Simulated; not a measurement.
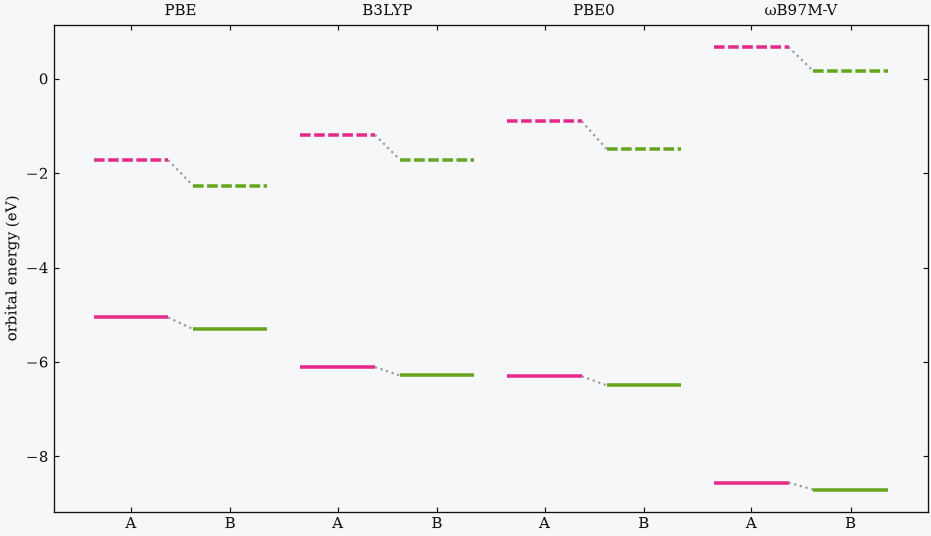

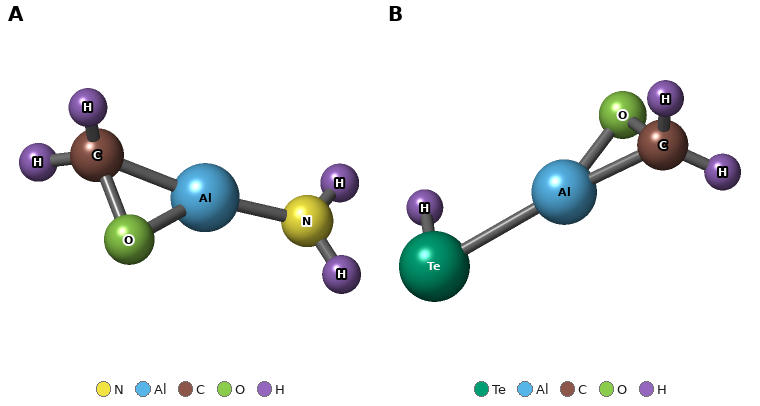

One change: A, CH₄AlNO (SMILES [NH2][Al]1[CH2][O]1), becomes B, CH₃AlOTe (SMILES [TeH][Al]1[CH2][O]1). NH₂ on Al is replaced by TeH. HOMO (solid) and LUMO (dashed) computed in def2-TZVPP at PBE0-D4/def2-TZVP geometries, both minima by their frequencies, gas phase. Empty levels above zero depend strongly on the basis.

Question: What does the change do to HOMO and LUMO?

Answer: PBE: the HOMO falls by 0.24 eV, the LUMO falls by 0.54 eV, and the separation goes from 3.33 to 3.04 eV. B3LYP: the HOMO falls by 0.18 eV, the LUMO falls by 0.53 eV, and the separation goes from 4.92 to 4.57 eV. PBE0: the HOMO falls by 0.19 eV, the LUMO falls by 0.59 eV, and the separation goes from 5.40 to 5.01 eV. ωB97M-V: the HOMO falls by 0.15 eV, the LUMO falls by 0.51 eV, and the separation goes from 9.23 to 8.87 eV.

Question: Do the functionals agree on the effect?

Answer: They agree on the direction for both levels; the HOMO shift lies between −0.24 and −0.15 eV and the LUMO shift between −0.59 and −0.51 eV, while the separations themselves differ by up to 5.9 eV between functionals.

Note: core potentials past krypton; spin-orbit coupling is left out, and with Te it can shift these values.
